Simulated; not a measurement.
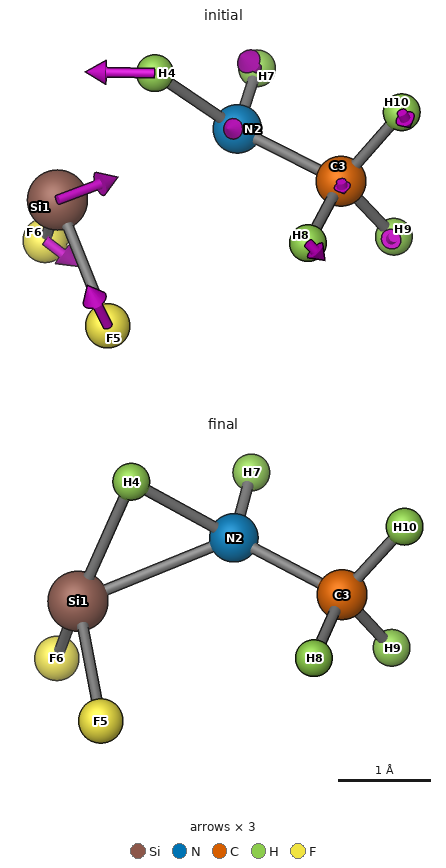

The structure of CH5F2NSi (coarse preliminary run) before (top) and after (bottom) a saddle-point search, at one scale. The purple arrows give the displacements, magnified 3 times.

The picture is a ball-and-stick view, seen at a tilt.

The reaction that was planned forms N2–H4 and breaks Si1–N2, Si1–H4 (atoms numbered from 1 in input order).

These are results of RKS PBE0-D4/def2-SVP, not measurements.

Question: Summarise the run.

Answer: The largest moves after the best rigid fit, 0.26 Å, are those of Si1 and H4. By element the largest moves are Si 0.26 Å, H 0.26 Å, F 0.22 Å, N 0.10 Å, C 0.06 Å. Some distances before and after: Si1–N2 2.126 → 1.849 Å, Si1–H4 1.875 → 1.616 Å, N2–H4 1.334 → 1.441 Å, Si1–F5 1.644 → 1.634 Å. Among the angles between lasting bonds that change: N2–C3–H9 109.0° → 111.3°. The search converged after 15 steps with a largest force component of 0.0016 eV/Å and a curvature of −15.14 eV/Å² along the mode that it followed. The run took about 2.4 core-minutes on a shared host.
